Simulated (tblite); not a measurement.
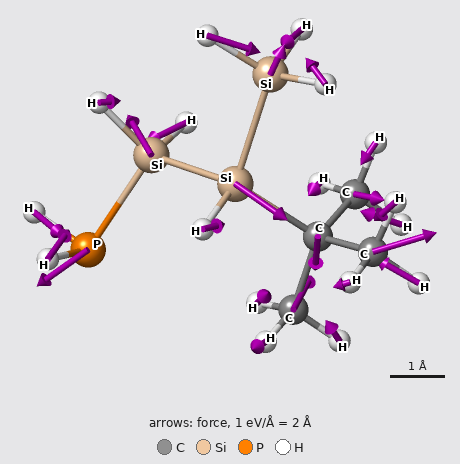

Starting geometry of C4H17PSi3 with the computed forces as purple arrows. The picture is a ball-and-stick view, seen at a tilt.

Computed with GFN2-xTB geometry optimisation, gas phase (tblite 0.8.0). 

Q: Is this structure relaxed? If not, where do the atoms go?

A: It isn't relaxed: the largest force vector, on a C atom, is 0.68 eV/Å. The final displacements have little in common with the starting forces (cosine between the two patterns 0.13). The atom that moves furthest after the best rigid fit is an H atom (1.36 Å). Largest moves by element: H 1.36 Å, P 0.97 Å, C 0.41 Å, Si 0.35 Å. Near-neighbour distances that change, for instance: Si–Si 2.288 → 2.337 Å, H–Si 1.493 → 1.464 Å, H–P 1.410 → 1.381 Å, P–Si 2.219 → 2.245 Å. Among the angles between lasting bonds that change: Si–Si–Si 104.0° → 113.5°, P–Si–H 108.3° → 103.0°, H–P–H 95.8° → 92.1°. Among other motions, groups turn about Si–Si by about 30°, Si–Si by about 25°. Over 258 geometry steps the energy falls by 6.36 kcal/mol.

Run time: the GFN2-xTB geometry optimisation behind this (25 atoms in its input) took 6.2 s of wall time on one thread of Arm Neoverse N1, with a peak memory of 0.19 GiB. The host was shared with other jobs.
